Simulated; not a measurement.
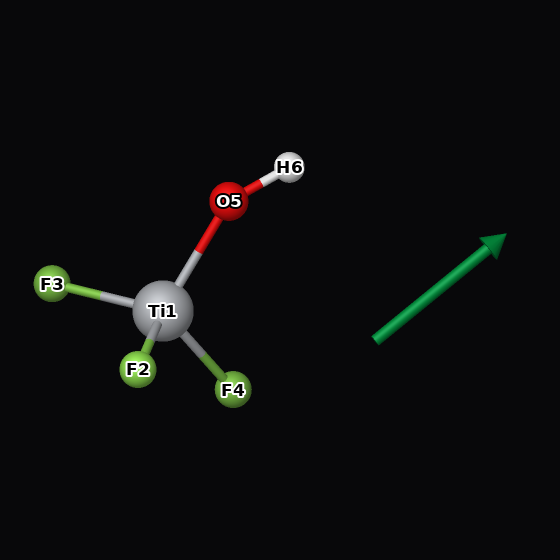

The arrow beside the molecule shows the direction of the dipole moment, from the negative to the positive end (its length means nothing). Charge 0, singlet. The computed geometry is a stationary point of PBE0-D4/def2-TZVP, a saddle point of order 1. Method: RKS PBE0-D4/def2-TZVP.

Q: Estimate the dipole moment.

A: 2.62 D; it points from the side of F2, F3 to the side of H6 (the outermost atoms at the two ends).

The PBE0-D4/def2-TZVP vibrational analysis behind this (6 atoms in its input) took 35 s on 8 threads of Arm Neoverse V2. The host was shared, and the program was a development build.
